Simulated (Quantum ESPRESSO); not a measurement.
## C K-edge XANES of LuC2 (I4/mmm)

What does one-electron theory with a core hole give for the C K edge of LuC2 (I4/mmm)?

Calculated with Quantum ESPRESSO 7.5; X-ray absorption near-edge structure, plane-wave PAW LDA, one-electron final states by a Lanczos continued fraction, without spin-orbit coupling.

## 1. The structure

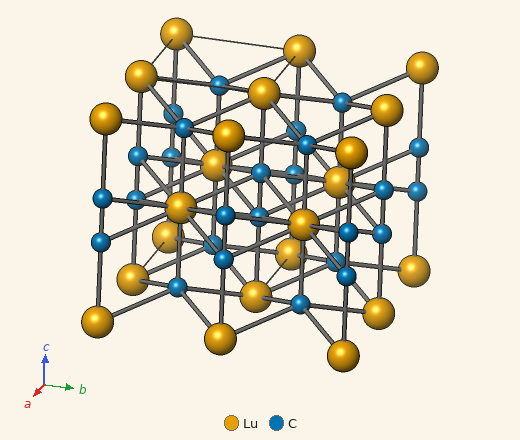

The cell as given, slightly off an axis (lutetium orange, carbon blue). 2×2×1 cells are drawn. This picture shows the conventional cell, with its axes. Some periodic images of atoms are drawn too.

## 2. The field without a hole

A plain self-consistent run shows whether there is a gap, which decides the set-up of the core-hole run.

The PAW data sets are made with ld1.x, with reconstruction data.

File scf.in:

```
&control
   calculation='scf', prefix='x', pseudo_dir='../pp', outdir='tmp', tprnfor=.true.
/
&system
   ibrav=0, nat=3, ntyp=3, nbnd=14
   ecutwfc=43, ecutrho=400
   occupations='smearing', smearing='mv', degauss=0.015
/
&electrons
   conv_thr=3.0e-08, electron_maxstep=120
   mixing_beta=0.5
/
ATOMIC_SPECIES
Lu 1.0 Lu.lda-spdn-kjpaw.UPF
C3 1.0 C.lda-n-kjpaw.UPF
C 1.0 C.lda-n-kjpaw.UPF
CELL_PARAMETERS angstrom
  -1.78295600 1.78295600 3.02895000
  1.78295600 -1.78295600 3.02895000
  1.78295600 1.78295600 -3.02895000
ATOMIC_POSITIONS crystal
Lu   0.00000000 0.00000000 0.00000000
C3   0.39206300 0.39206300 0.00000000
C    0.60793700 0.60793700 0.00000000
K_POINTS automatic
10 10 10 0 0 0
```

Started as:

```console
OMP_NUM_THREADS=1 mpirun --oversubscribe --bind-to none -np 4 pw.x -nk 4 -in scf.in > scf.out
```

The log of the run:

```text
     [... banner and references ...]
using ibrav=0 with symmetry is DISCOURAGED, use correct ibrav instead

     G-vector sticks info
     --------------------

     Using Slab Decomposition

     bravais-lattice index     =            0
     lattice parameter (alat)  =       7.4476  a.u.
     unit-cell volume          =     259.9142 (a.u.)^3
     number of atoms/cell      =            3
     number of atomic types    =            3
     number of electrons       =        19.00
     number of Kohn-Sham states=           14
     kinetic-energy cutoff     =      43.0000  Ry
     charge density cutoff     =     400.0000  Ry
     scf convergence threshold =      3.0E-08
     mixing beta               =       0.5000
     number of iterations used =            8  plain     mixing
     Exchange-correlation= SLA  PZ   NOGX NOGC
                           (   1   1   0   0   0   0   0)

     celldm(1)=   7.447632  celldm(2)=   0.000000  celldm(3)=   0.000000
     celldm(4)=   0.000000  celldm(5)=   0.000000  celldm(6)=   0.000000

     crystal axes: (cart. coord. in units of alat)
               a(1) = (  -0.452399   0.452399   0.768551 )
               a(2) = (   0.452399  -0.452399   0.768551 )
               a(3) = (   0.452399   0.452399  -0.768551 )

     reciprocal axes: (cart. coord. in units 2 pi/alat)
               b(1) = (  0.000000  1.105220  0.650575 )
               b(2) = (  1.105220  0.000000  0.650575 )
               b(3) = (  1.105220  1.105220  0.000000 )

     PseudoPot. #1 for Lu:     Pseudo is Projector augmented-wave + core cor, Zval = 11.0

     ../pp/C.lda-n-kjpaw.UPF
     Pseudo is Projector augmented-wave + core cor, Zval =  4.0
     Shape of augmentation charge: PSQ
     Using radial grid of 1073 points,  4 beta functions with:
                l(1) =   0
                l(2) =   0
                l(3) =   1
                l(4) =   1
     Q(r) pseudized with 0 coefficients

     ../pp/C.lda-n-kjpaw.UPF
     Pseudo is Projector augmented-wave + core cor, Zval =  4.0
     Shape of augmentation charge: PSQ
     Using radial grid of 1073 points,  4 beta functions with:
                l(1) =   0
                l(2) =   0
                l(3) =   1
                l(4) =   1
     Q(r) pseudized with 0 coefficients

     atomic species   valence    mass     pseudopotential
     Lu               11.00     1.00000     Lu( 1.00)
     C3                4.00     1.00000     C ( 1.00)
     C                 4.00     1.00000     C ( 1.00)

      8 Sym. Ops. (no inversion) found

   Cartesian axes

     site n.     atom                  positions (alat units)
         1        Lu     tau(   1) = (   0.0000000   0.0000000   0.0000000  )
         2        C3     tau(   2) = (  -0.0000000  -0.0000000   0.6026410  )
         3        C      tau(   3) = (  -0.0000000  -0.0000000   0.9344614  )

     number of k points=   102  Marzari-Vanderbilt smearing, width (Ry)=  0.0150

     Number of k-points >= 100: set verbosity='high' to print them.

     Dense  grid:    35217 G-vectors     FFT dimensions: (  48,  48,  48)

     Smooth grid:     9895 G-vectors     FFT dimensions: (  32,  32,  32)

     Initial potential from superposition of free atoms

     starting charge      18.9859, renormalised to      19.0000
     Starting wfcs are   21 randomized atomic wfcs
     Checking if some PAW data can be deallocated...

     per-process dynamical memory:    38.8 Mb

     Self-consistent Calculation

     iteration #  1     ecut=    43.00 Ry     beta= 0.50
     Davidson diagonalization with overlap
     ethr =  1.00E-02,  avg # of iterations =  2.0

     total energy              =    -685.37703975 Ry
     estimated scf accuracy    <       0.52798381 Ry

     iteration #  2     ecut=    43.00 Ry     beta= 0.50
     Davidson diagonalization with overlap
     ethr =  2.78E-03,  avg # of iterations =  2.6

     total energy              =    -685.51027997 Ry
     estimated scf accuracy    <       0.02613532 Ry

     iteration #  3     ecut=    43.00 Ry     beta= 0.50
     Davidson diagonalization with overlap
     ethr =  1.38E-04,  avg # of iterations =  3.7

     negative rho (up, down):  1.609E-04 0.000E+00

     total energy              =    -685.51248858 Ry
     estimated scf accuracy    <       0.00414437 Ry

     iteration #  4     ecut=    43.00 Ry     beta= 0.50
     Davidson diagonalization with overlap
     ethr =  2.18E-05,  avg # of iterations =  4.5

     negative rho (up, down):  1.699E-04 0.000E+00

     total energy              =    -685.51317408 Ry
     estimated scf accuracy    <       0.00164830 Ry

     iteration #  5     ecut=    43.00 Ry     beta= 0.50
     Davidson diagonalization with overlap
     ethr =  8.68E-06,  avg # of iterations =  2.8

     negative rho (up, down):  2.261E-04 0.000E+00

     total energy              =    -685.51342696 Ry
     estimated scf accuracy    <       0.00003355 Ry

     iteration #  6     ecut=    43.00 Ry     beta= 0.50
     Davidson diagonalization with overlap
     ethr =  1.77E-07,  avg # of iterations =  5.1

     negative rho (up, down):  2.553E-04 0.000E+00

     total energy              =    -685.51345410 Ry
     estimated scf accuracy    <       0.00002451 Ry

     iteration #  7     ecut=    43.00 Ry     beta= 0.50
     Davidson diagonalization with overlap
     ethr =  1.29E-07,  avg # of iterations =  2.0

     negative rho (up, down):  2.673E-04 0.000E+00

     total energy              =    -685.51345649 Ry
     estimated scf accuracy    <       0.00000196 Ry

     iteration #  8     ecut=    43.00 Ry     beta= 0.50
     Davidson diagonalization with overlap
     ethr =  1.03E-08,  avg # of iterations =  4.0

     negative rho (up, down):  2.721E-04 0.000E+00

     total energy              =    -685.51345678 Ry
     estimated scf accuracy    <       0.00000013 Ry

     iteration #  9     ecut=    43.00 Ry     beta= 0.50
     Davidson diagonalization with overlap
     ethr =  7.02E-10,  avg # of iterations =  2.3

     negative rho (up, down):  2.745E-04 0.000E+00

     End of self-consistent calculation

     Number of k-points >= 100: set verbosity='high' to print the bands.

     the Fermi energy is    11.2631 ev

!    total energy              =    -685.51345680 Ry
     total all-electron energy =    -29260.725597 Ry
     estimated scf accuracy    <          7.3E-09 Ry
     smearing contrib. (-TS)   =      -0.00007584 Ry
     internal energy E=F+TS    =    -685.51338095 Ry

     The total energy is F=E-TS. E is the sum of the following terms:
     one-electron contribution =     -10.69885650 Ry
     hartree contribution      =      15.21015502 Ry
     xc contribution           =     -64.93736761 Ry
     ewald contribution        =     -86.75285094 Ry
     one-center paw contrib.   =    -538.33446093 Ry

     convergence has been achieved in   9 iterations

     negative rho (up, down):  2.745E-04 0.000E+00

     Forces acting on atoms (cartesian axes, Ry/au):

     atom    1 type  1   force =    -0.00000000   -0.00000000    0.00000202
     atom    2 type  2   force =     0.00000000    0.00000000    0.01321025
     atom    3 type  3   force =     0.00000000    0.00000000   -0.01321227

     Total force =     0.018684     Total SCF correction =     0.000061

     XML data file, charge density, pseudopotentials, collected wavefunctions

=------------------------------------------------------------------------------=
   JOB DONE.
=------------------------------------------------------------------------------=
```

The job ended after 7.6 s (4 MPI ranks of Intel Xeon 6975P-C (Granite Rapids), shared host; peak memory 0.1 GiB; 26 s of CPU time).

Absorbing atoms carry a label of their own (element plus a letter or digit), as the spectrum program needs them as separate species.

The mesh shows no gap, so the system is treated as a metal and the core electron is put at the Fermi level (neutral cell).

## 3. Spectrum without a core hole, C atom 2

Without a hole the spectrum is the empty density of states of the right symmetry on the absorber, weighted by matrix elements. It needs only the small cell and serves as the baseline.

The absorber has 1 C at 1.31 Å, 1 Lu at 2.38 Å and 4 Lu at 2.60 Å (6-fold, site symmetry 4mm).

File xspectra.in:

```
&input_xspectra
   calculation='xanes_dipole', edge='K'
   prefix='x', outdir='tmp', xiabs=2, xe0=11.2631
   xonly_plot=.false., x_save_file='xanes.sav'
   xniter=3000, xcheck_conv=20, xerror=0.005
   xcoordcrys=.false., xepsilon(1)=1, xepsilon(2)=0, xepsilon(3)=0
/
&plot
   xnepoint=413, xemin=-10, xemax=45, terminator=.true., cut_occ_states=.true.
   xgamma=0.4
/
&pseudos
   filecore='../C.wfc'
/
&cut_occ
   cut_desmooth=0.1, cut_stepl=0.05, cut_stepu=0.05, cut_ierror=1e-5
/
12 12 12 0 0 0
```

Started as:

```console
OMP_NUM_THREADS=1 mpirun --oversubscribe --bind-to none -np 4 xspectra.x -nk 4 -in xspectra.in > xspectra.out
```

The log of the run:

```text
     [... banner and references ...]
Reading input_file

     calculation: xanes_dipole

     xepsilon  [cartesian coordinates]:   1.000000   0.000000   0.000000

     xonly_plot: FALSE
        => complete calculation: Lanczos + spectrum plot

     filecore (core-wavefunction file): ../C.wfc

     main plot parameters:
        cut_occ_states: TRUE
        gamma_mode:  constant
        -> using xgamma [eV]:  0.40
        xemin [eV]: -10.00
        xemax [eV]:  45.00
        xnepoint:  413
        xe0 [eV]:  11.263100 (energy zero read in input file)

[...]
Results of STEP 1 successfully written in x_save_file
     x_save_file name:
     ->  xanes.sav
     x_save_file version:  2

     ... End STEP 1 ...

     ... Begin STEP 2 ...

     The spectrum is calculated using the following parameters:
        xe0 [eV]:   11.2631
        the occupied states are elimintate from the spectrum
        xemin [eV]: -10.00
        xemax [eV]:  45.00
        xnepoint:  413
        constant broadening parameter [eV]:    0.400
        Core level energy [eV]:  -284.2
         (from electron binding energy of neutral atoms in X-ray data booklet)

     Cross-section successfully written in xanes.dat

     ... End STEP 2 ...

                                END JOB XSpectra
```

Wall time 99 s (4 MPI ranks); peak memory 0.17 GiB.

The C K spectrum, C atom 2, no core hole (energy from the energy zero of the input (xe0, at the border of filled and empty states); intensity scaled to a mean of 1 over the first 20 eV; the points at xe0, where the cut of filled states can leave a spike, are interpolated; polarised curves are means over the symmetry-equivalent atoms):

| E (eV) | isotropic | ε ⊥ c | ε ∥ c |
| --- | --- | --- | --- |
| -2.0 | 0.06 | 0.08 | 0.02 |
| -0.5 | 0.20 | 0.27 | 0.06 |
| 1.0 | 0.88 | 1.20 | 0.23 |
| 2.5 | 1.40 | 2.00 | 0.22 |
| 4.0 | 0.89 | 1.24 | 0.19 |
| 5.5 | 1.08 | 1.47 | 0.29 |
| 7.0 | 1.30 | 1.81 | 0.30 |
| 8.5 | 1.53 | 1.91 | 0.79 |
| 10.0 | 1.00 | 1.06 | 0.86 |
| 11.5 | 0.67 | 0.82 | 0.35 |
| 13.0 | 0.84 | 0.91 | 0.71 |
| 14.5 | 1.16 | 1.18 | 1.14 |
| 16.0 | 0.76 | 0.50 | 1.29 |
| 17.5 | 0.70 | 0.43 | 1.24 |
| 19.0 | 1.03 | 0.69 | 1.72 |
| 20.5 | 1.15 | 0.80 | 1.86 |
| 22.0 | 1.06 | 1.02 | 1.14 |
| 23.5 | 0.89 | 0.95 | 0.76 |
| 25.0 | 0.68 | 0.72 | 0.61 |
| 26.5 | 0.52 | 0.45 | 0.67 |
| 28.0 | 0.63 | 0.52 | 0.86 |
| 29.5 | 0.87 | 0.73 | 1.16 |
| 31.0 | 1.02 | 0.71 | 1.65 |

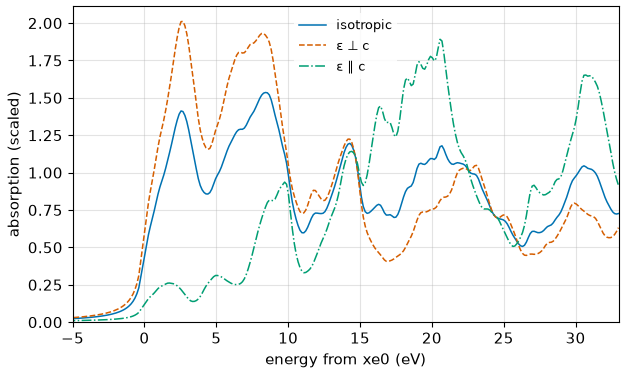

The C K edge, C atom 2, no core hole: main maxima at 2.5, 8.4 and 14.3 eV.

Main maxima below 24 eV (height): 2.5 eV (1.41), 8.4 eV (1.54), 14.3 eV (1.20), 16.3 eV (0.79) and 20.7 eV (1.18). A K edge sees empty p states on the absorber.

## 4. Another broadening

The final state's lifetime shortens with energy, so measured features broaden above the edge; the saved Lanczos coefficients are redrawn with a width that grows.

File xspectra_plot.in:

```
&input_xspectra
   calculation='xanes_dipole', edge='K'
   prefix='x', outdir='tmp', xiabs=2, xe0=11.2631
   xonly_plot=.true., x_save_file='xanes.sav'
   xniter=3000, xcheck_conv=20, xerror=0.005
   xcoordcrys=.false., xepsilon(1)=1, xepsilon(2)=0, xepsilon(3)=0
/
&plot
   xnepoint=413, xemin=-10, xemax=45, terminator=.true., cut_occ_states=.true.
   gamma_mode='variable', gamma_energy(1)=4, gamma_energy(2)=25, gamma_value(1)=0.3, gamma_value(2)=2.5
/
&pseudos
   filecore='../C.wfc'
/
&cut_occ
   cut_desmooth=0.1, cut_stepl=0.05, cut_stepu=0.05, cut_ierror=1e-5
/
12 12 12 0 0 0
```

Started as:

```console
OMP_NUM_THREADS=1 xspectra.x -in xspectra_plot.in > xspectra_plot.out
```

The log of the run:

```text
     [... banner and references ...]
Reading input_file
     -------------------------------------------------------------------------

     calculation: xanes_dipole

     xonly_plot: TRUE
        => only the spectrum plot

     main plot parameters:
        cut_occ_states: TRUE
        gamma_mode:  variable
        -> first, constant up to point ( 4.00, 0.30) [eV]
        -> then, linear up to point (25.00, 2.50) [eV]
        -> finally, constant up to xemax
        xemin [eV]: -10.00
        xemax [eV]:  45.00
        xnepoint:  413
[...]
xemin [eV]: -10.00
        xemax [eV]:  45.00
        xnepoint:  413
        energy-dependent broadening parameter:
         -> first, constant up to point ( 4.00, 0.30) [eV]
         -> then, linear up to point (25.00, 2.50) [eV]
         -> finally, constant up to xemax
        Core level energy [eV]:  -284.2
         (from electron binding energy of neutral atoms in X-ray data booklet)

     Cross-section successfully written in xanes.dat

     -------------------------------------------------------------------------
                                END JOB XSpectra
     -------------------------------------------------------------------------
[key lines of the parts left out:]
Fermi level [eV]:  11.6237
```

Run time: 26 s. Hardware: 1 MPI rank; peak memory 0.17 GiB.

With a Lorentzian half width 0.3 eV up to 4 eV, rising linearly to 2.5 eV at 25 eV, the maxima are 2.5 eV (1.51), 8.2 eV (1.40), 14.0 eV (0.94) and 20.4 eV (0.95).

## 5. Supercell without a hole, the energy reference

The photon energy needs a difference of total energies, so the cell and mesh of the coming hole run are first run without a hole.

File scf.in:

```
&control
   calculation='scf', prefix='x', pseudo_dir='../pp', outdir='tmp', tprnfor=.true.
/
&system
   ibrav=0, nat=15, ntyp=2, nbnd=59
   ecutwfc=43, ecutrho=400
   occupations='smearing', smearing='mv', degauss=0.015
/
&electrons
   conv_thr=1.5e-07, electron_maxstep=120
   mixing_beta=0.5
/
ATOMIC_SPECIES
Lu 1.0 Lu.lda-spdn-kjpaw.UPF
C 1.0 C.lda-n-kjpaw.UPF
CELL_PARAMETERS angstrom
  0.00000000 0.00000000 -6.05790000
  1.78295600 5.34886800 -3.02895000
  5.34886800 -1.78295600 -3.02895000
ATOMIC_POSITIONS crystal
Lu   0.00000000 0.00000000 0.00000000
Lu   0.20000000 0.40000000 0.20000000
Lu   0.60000000 0.20000000 0.60000000
Lu   0.40000000 0.80000000 0.40000000
Lu   0.80000000 0.60000000 0.80000000
C    0.60793700 0.00000000 0.00000000
C    0.80793700 0.40000000 0.20000000
C    0.20793700 0.20000000 0.60000000
C    0.00793700 0.80000000 0.40000000
C    0.40793700 0.60000000 0.80000000
C    0.39206300 0.00000000 0.00000000
C    0.59206300 0.40000000 0.20000000
C    0.99206300 0.20000000 0.60000000
C    0.79206300 0.80000000 0.40000000
C    0.19206300 0.60000000 0.80000000
K_POINTS automatic
5 5 5 0 0 0
```

Started as:

```console
OMP_NUM_THREADS=1 mpirun --oversubscribe --bind-to none -np 4 pw.x -nk 4 -in scf.in > scf.out
```

The log of the run:

```text
     [... banner and references ...]
[banner, memory and clock lines left out]
Found identity + (  0.2000  0.4000  0.2000) symmetry
     This is a supercell, fractional translations are disabled
     using ibrav=0 with symmetry is DISCOURAGED, use correct ibrav instead

     G-vector sticks info

     bravais-lattice index     =            0
     lattice parameter (alat)  =      11.4478  a.u.
     unit-cell volume          =    1299.5708 (a.u.)^3
[...]
atom    1 type  1   force =     0.00000000    0.00000000    0.00000000
     atom    2 type  1   force =     0.00001126    0.00000169    0.00000000
     atom    3 type  1   force =    -0.00000169    0.00001126    0.00000000
[...]
atom   14 type  2   force =    -0.00000010    0.00000107   -0.01413394
     atom   15 type  2   force =     0.00000107    0.00000010   -0.01413394

     Total force =     0.044685     Total SCF correction =     0.000219

     XML data file, charge density, pseudopotentials, collected wavefunctions
[key lines of the parts left out:]
!    total energy              =   -3427.56895886 Ry
the Fermi energy is    11.2656 ev
convergence has been achieved in   9 iterations
```

Run time: 37 s. Hardware: 4 MPI ranks; peak memory 0.34 GiB; 2.4 min of CPU time.

Reference energy: -1990562.288 eV with the cores included.

(Continued in part 2 of 4.)

[Banner, clock and machine lines of the logs are left out without a mark of their own.]

[Logs are printed without paths, hosts, clocks, repeated set-up lines and the standing remarks that a program may print on its own settings, such as how far it seeks lower states.]

[Hosts, paths, dates, database ids (printed as entryN), source tags and the programs' standing remarks are cut or masked in the printed files.]

[Lists of maxima count a maximum above −3 eV only where it reaches 4 % of the highest in the window and stands out from its surroundings by 2 % of it (1.5 % where it reaches 55 %); shoulders and weaker maxima are passed over, and of the rest the first, up to two pre-edge ones and the few strongest are named.]
